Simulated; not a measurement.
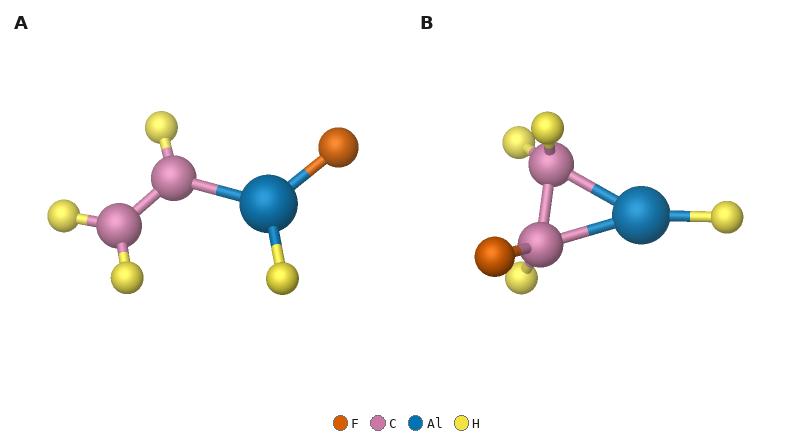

2 stationary structures of one formula. Geometries: PBE0-D4/def2-TZVP. Electronic energies: PBE0-D4/def2-TZVPP, without zero-point energy. No frequency run is at hand to confirm each as a minimum. Each is one conformer, not always the lowest.

Which structure is the most stable?

A is lowest (Cs); B lies 3.501 eV above it (C1).

Of two timed runs behind this (PBE0-D4/def2-TZVPP; inputs of 8 atoms), the shorter took 2.5 s of wall time and the longer 2.7 s, on 2 threads of Arm Neoverse V2. The hosts were shared, and the program was a development build.
